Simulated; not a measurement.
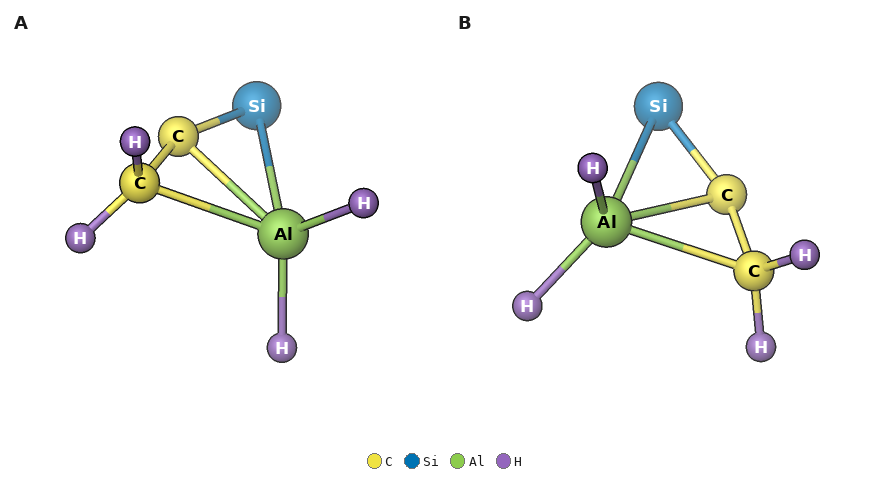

Atoms fade into the background with distance from the viewer. The species has charge −1 and is a spin singlet. The computed structure is the end point of a PBE-D4/def2-SVPD optimisation. No frequency run is at hand to confirm it as a minimum.

> Can A be turned into B by a rotation alone?

Yes. They are the same structure, C2H4AlSi (charge −1), seen from two directions. With point group Cs it is achiral, so its mirror image would be the same too.

The calculation behind this (8 atoms in its input) took 43 s of wall time on 2 threads of Arm Neoverse V2. The host was shared, and the program was a development build.
